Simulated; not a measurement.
A series of calculations on SnH$_{2}$Cl$_{2}$

Part 1: Relaxation

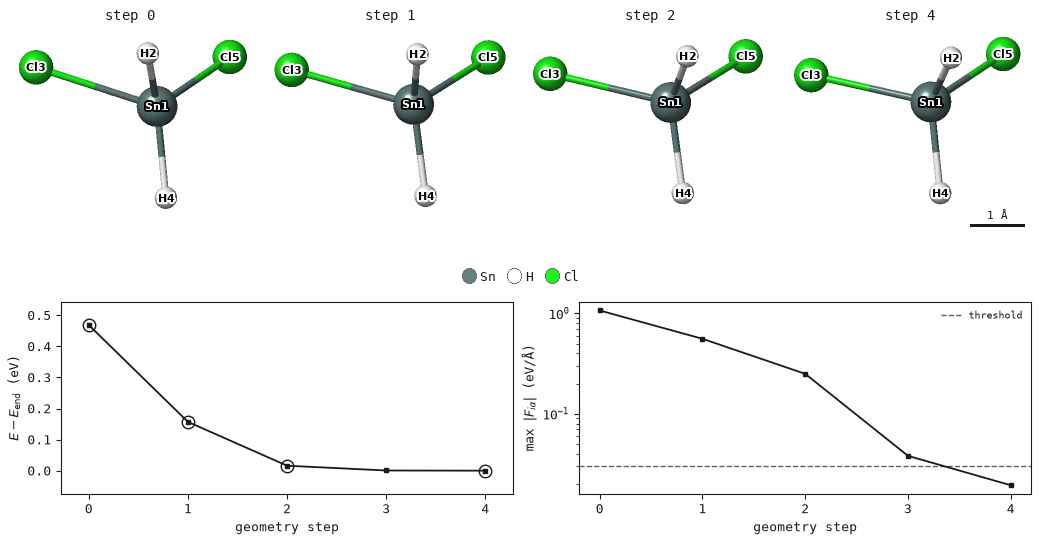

Frames of a relaxation of SnH₂Cl₂, marked on the history of the run. The picture is a ball-and-stick view, seen at a tilt.

The run was meant to prepare an end point of a later path (reaction) calculation, from a guessed geometry; whether the relaxed structure still is that end point isn't judged here.

All numbers below come from an electronic-structure code, RKS PBE/def2-SVP. (no spin polarisation; force threshold 0.03 eV/Å; at most 50 steps)

> Describe the path.

After 4 geometry steps the energy has fallen by 0.469 eV. The largest force component goes from 1.1 to 0.019 eV/Å. The largest move after the best rigid fit is that of H2, 0.46 Å. By element the largest moves are H 0.46 Å, Cl 0.38 Å, Sn 0.16 Å. Near-neighbour distances that change, for instance: Sn1–Cl3 2.392 → 2.366 Å. Among the angles between lasting bonds that change: H2–Sn1–Cl3 76.9° → 107.6°, H2–Sn1–H4 127.5° → 118.8°, H2–Sn1–Cl5 114.3° → 107.7°. Cost: 12 s on 1 thread of Arm Neoverse V1 (shared host), peak memory 0.12 GiB. From step 0 to 1: H2 moves most (0.19 Å), energy −0.312 eV. From step 1 to 2: H2 moves most (0.20 Å), energy −0.141 eV. From step 2 to 4: Cl3 moves most (0.08 Å), energy −0.016 eV.

| step | E − E(0), eV | largest force component, eV/Å |
| --- | --- | --- |
| 0 | 0.0000 | 1.0673 |
| 1 | -0.3115 | 0.5580 |
| 2 | -0.4525 | 0.2500 |
| 3 | -0.4679 | 0.0382 |
| 4 | -0.4685 | 0.0195 |

Part 2: Relaxation

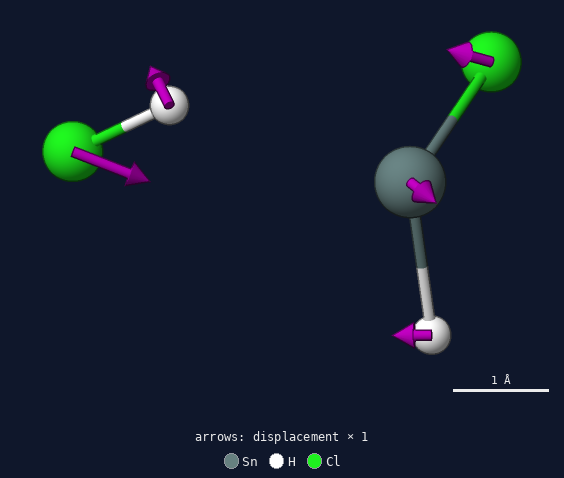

A relaxation of SnH2Cl2. The starting structure is drawn; purple arrows show the displacements, at their true length. The two geometries are superimposed by the best rigid fit.

A ball-and-stick model, seen at a tilt.

The run was meant to prepare an end point of a later path (reaction) calculation, from a guessed geometry; whether the relaxed structure still is that end point isn't judged here.

Computed with RKS PBE/def2-SVP.

The input:
```yaml
crystal:
  periodic: [false, false, false]
  atoms:
    - { symbol: Sn, position_ang: [-0.723576, 0.025222, 0.241324] }
    - { symbol: H, position_ang: [1.705143, -0.129421, 1.89069] }
    - { symbol: Cl, position_ang: [2.76919, 0.155356, 1.129749] }
    - { symbol: H, position_ang: [-0.935684, 1.254827, -1.070125] }
    - { symbol: Cl, position_ang: [-1.338173, -1.852785, -1.146338] }
basis:
  gaussian: { orbitals: def2-SVP }
hamiltonian:
  xc: pbe
relax:
  f_tol: 0.03
  max_steps: 50
output:
  orbitals: {}
```

Launched with:
```bash
dft run input.yaml --threads 1 --pin off --max-ram 2048MiB --backend cpu --events-out ev --progress --plain --runs-dir out
```

> Atoms of which element are displaced furthest, and by how much?

Chlorine: up to 0.89 Å, against 0.60 Å for hydrogen.

> What happened in the run?

After 18 accepted moves (24 points after the start) the energy has fallen by 17.6 kJ/mol. Largest force component: 0.85 eV/Å at the start, 0.0078 eV/Å at the end. The line search rejected the trial steps at points 2, 6, 12, 14, 19, 20 of the run, counted from 0. The forces were under the threshold at step 13 (counted from 0), but the run went on from there. The largest move after the best rigid fit is that of Cl3, 0.89 Å. Largest moves by element: Cl 0.89 Å, H 0.60 Å, Sn 0.42 Å. Among the contacts that change: Sn1–Cl3 3.606 → 3.028 Å, H2–Cl3 1.339 → 1.301 Å, Sn1–Cl5 2.415 → 2.433 Å.

Limits of the set-up: the start holds two separate molecules, 2.9 Å apart at their closest, whose relative position is a soft coordinate and is computed without a dispersion correction.

Part 3: Path

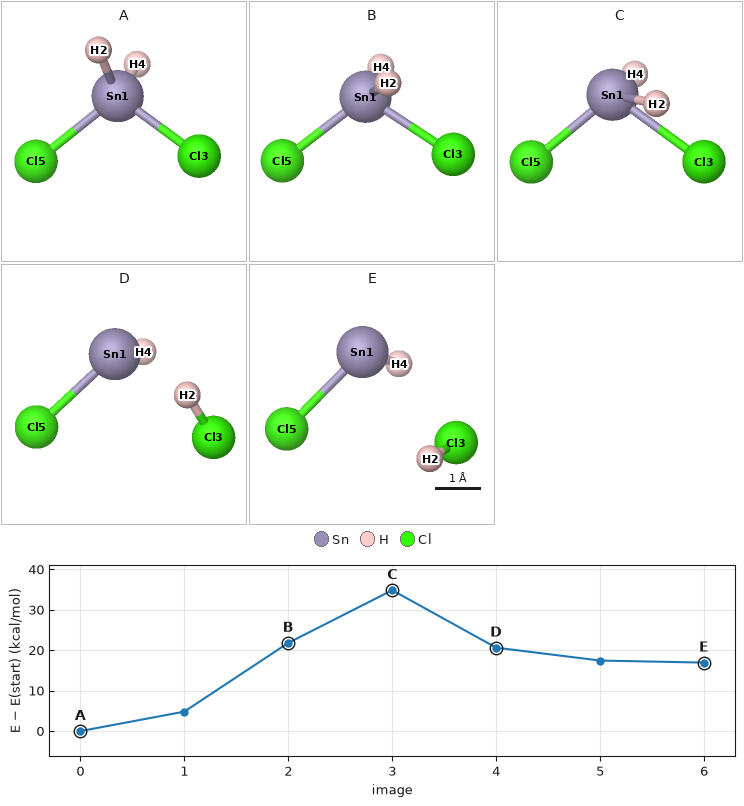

A search for the minimum-energy path of SnH2Cl2 by the nudged elastic band. Images are numbered from 0 (start) to 6 (end). Frames A to E are images 0, 2, 3, 4, 6. A ball-and-stick model, seen at a tilt.

The calculation used RKS PBE/def2-SVP. Set-up: 5 movable images; climbing image; force threshold 0.05 eV/Å; iteration limit 60; starting path through a guess of the saddle point.

> What happens along the path, and what is the barrier?

Forward barrier 34.9 kcal/mol, backward barrier 17.9 kcal/mol, with image 3 at the top; the reaction energy is +16.9 kcal/mol. A hydrogen atom shifts from one atom to another. Breaking: Sn1–H2 (1.72 → 1.80 at the top → 3.42 Å). Forming: H2–Cl3 (3.32 → 1.82 at the top → 1.30 Å). The band is converged. At the top, the vibrational analysis gives one imaginary mode (843i cm⁻¹), as a transition state must have.

Cost: 98 s on 1 thread of Arm Neoverse V1 (shared host), peak memory 0.12 GiB.
